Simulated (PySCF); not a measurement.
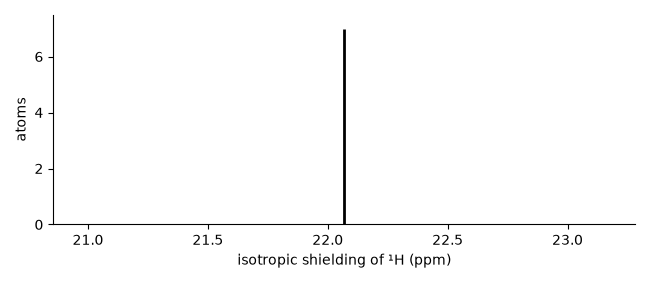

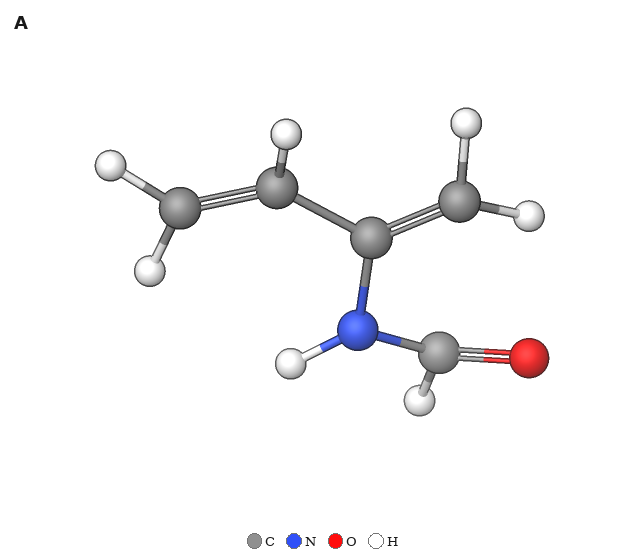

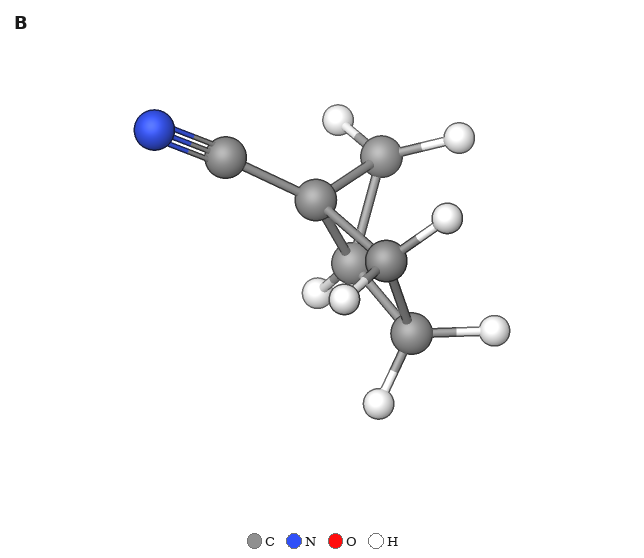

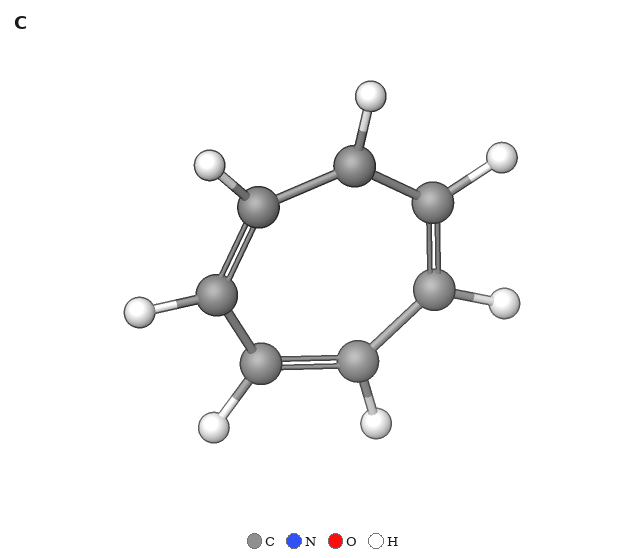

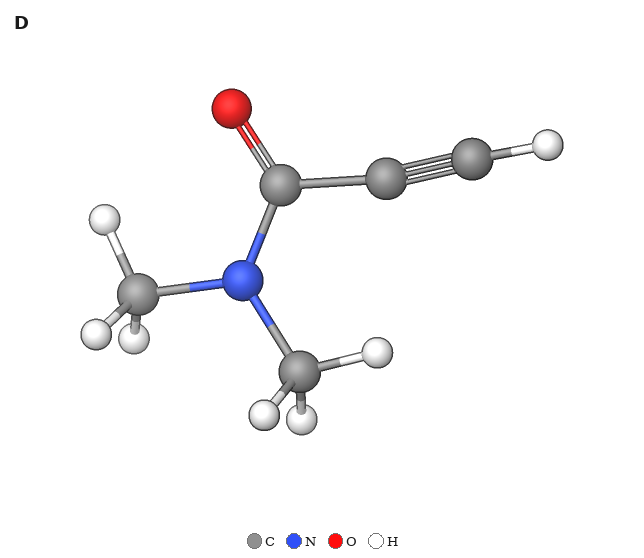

The sticks are computed shieldings of one of the molecules, for one fixed geometry (GFN2-xTB) with near-equal lines merged to their mean. Low shielding means a high chemical shift. Method: GIAO PBE0/pcSseg-1 NMR shielding, non-relativistic, gas phase (PySCF 2.14.0).

**Which molecule gives this pattern?**

C, `c1ccc[cH+]cc1`. Its 7 H atoms give lines at 22.07 (7 atoms) ppm.

Timing: 4 timed runs behind this (PBE0/pcSseg-1 NMR shielding; inputs of 14 atoms) needed 12 to 21 s of wall time each, on one thread (processor not recorded).
